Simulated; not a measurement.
**C2H7GaMg (SMILES [CH3][GaH][CH2][MgH]): density, localisation and related maps**

```yaml
atoms:
  - { symbol: C, position_ang: [-2.2543, 0.9883, 0.9996] }
  - { symbol: C, position_ang: [-0.3309, -1.8266, 1.2728] }
  - { symbol: Ga, position_ang: [-1.8022, -0.8615, 0.4722] }
  - { symbol: Mg, position_ang: [1.5199, -1.5904, 0.3131] }
  - { symbol: H, position_ang: [-2.1689, 1.6686, 0.1361] }
  - { symbol: H, position_ang: [-1.6151, 1.3704, 1.8096] }
  - { symbol: H, position_ang: [-3.3030, 1.0401, 1.3359] }
  - { symbol: H, position_ang: [-0.1590, -1.5048, 2.3169] }
  - { symbol: H, position_ang: [-0.5107, -2.9177, 1.2534] }
  - { symbol: H, position_ang: [3.0430, -1.4193, -0.4330] }
  - { symbol: H, position_ang: [-2.6102, -1.5227, -0.7188] }
```

Geometry: PBE0-D3(BJ)/def2-SVP.

All numbers below come from an electronic-structure code, isolated molecule in a Gaussian basis; Kohn-Sham density functional theory, functional PBE0.

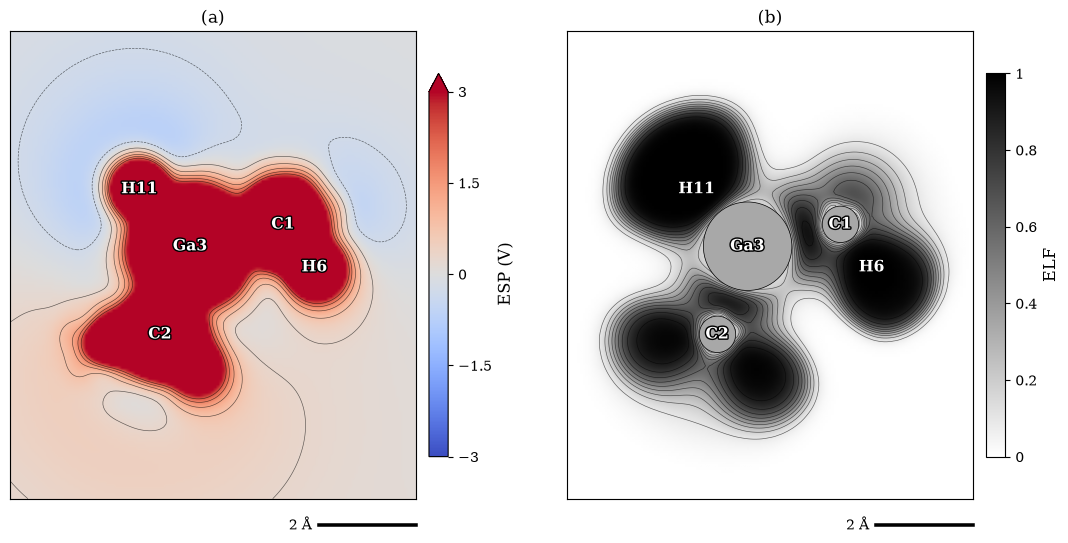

Figure 1. (a) molecular electrostatic potential; (b) electron localisation function on the plane of atoms C1, Ga3 and H11. Grey discs cover the atomic cores in the ELF map.

### Read the bonding off the picture.

- The plane passes through C, Ga and H nuclei.
- C–Ga (1.93 Å): the ELF peaks at about 0.90 in the valence shell of C, 0.7 Å from its nucleus, and is about 0.50 at the midpoint.
- C–H (1.10 Å): the ELF climbs to about 1 towards the hydrogen, as it does in any bond to H; an ordinary covalent bond to hydrogen.
- C–Ga (1.98 Å): the ELF peaks at about 0.95 in the valence shell of C, 0.7 Å from its nucleus, and is about 0.55 at the midpoint.
- Ga–H (1.58 Å): the ELF climbs to about 1 towards the hydrogen.
- In this plane, outside the dense part of the molecule, the potential is most negative (−0.7 V) near H11.

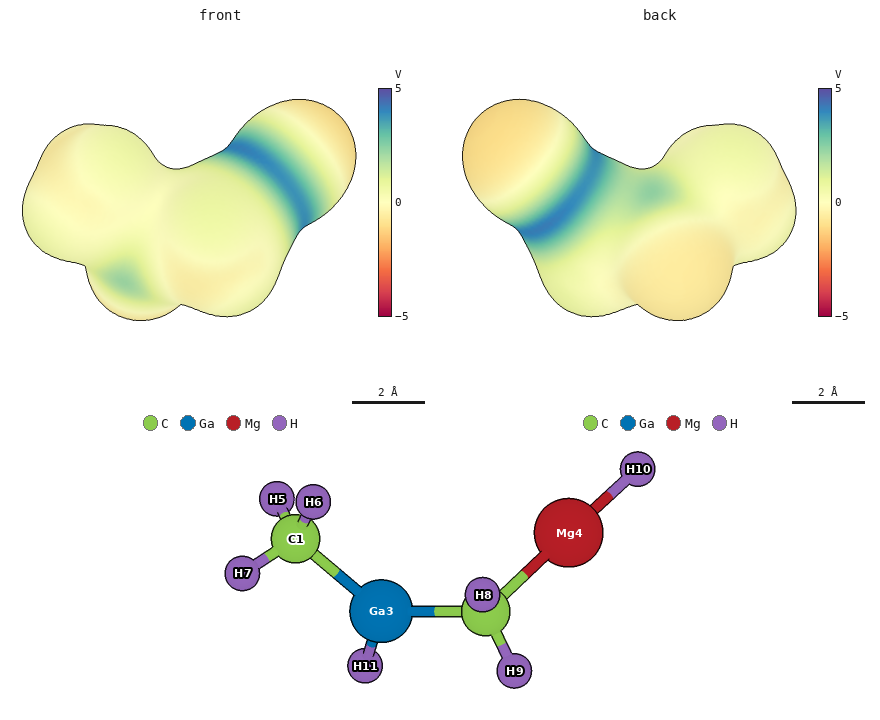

Figure 2. The molecular electrostatic potential painted on the density surface at 0.002 e/bohr³, seen from the front and from behind; red is negative and blue positive. The bare structure is drawn below in the same view.

### Describe the electrostatic potential map.

The most negative region (about −1.0 V) lies over H10, the most positive (about +4.1 V) over Mg4.

### What dipole moment does the calculation give?

Its dipole moment is 1.08 D.

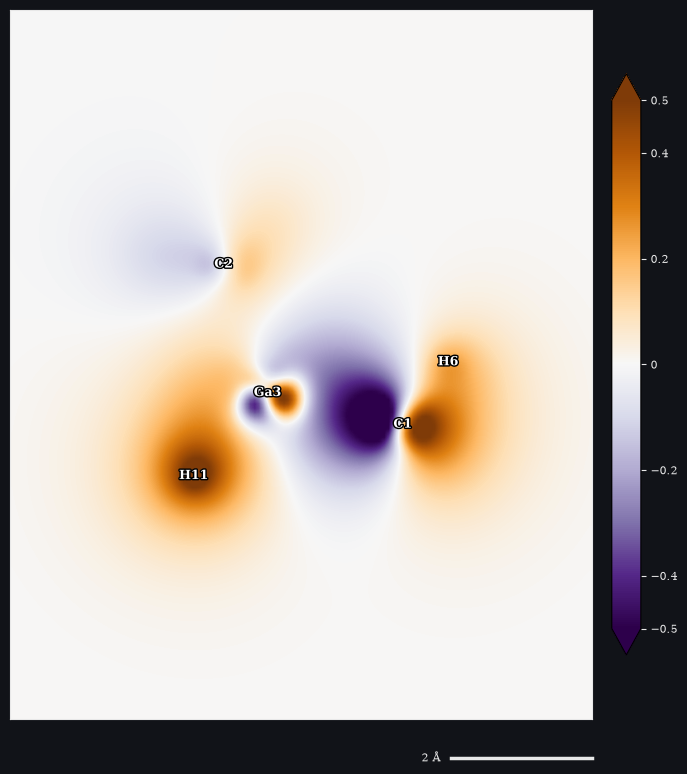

Figure 3. The HOMO−1 on the plane of atoms C1, Ga3 and C2 (values in Å⁻³ᐟ²; the overall sign is arbitrary).

### Where does this orbital lie, and at what energy?

Its weight (Hirshfeld) is mainly on C1 (about 35 %), Ga3 (about 25 %) and H11 (about 20 %). Its energy is −7.59 eV.

Cost: the run behind this (11 atoms in its input) took 8.7 s on 2 threads of Intel Xeon at 2.7 GHz. The command was `dft run input.yaml --threads 2 --pin off --max-ram 4350MiB --events-out events.jsonl --progress --plain --runs-dir runs`. The host was shared with other jobs. The program was a development build.
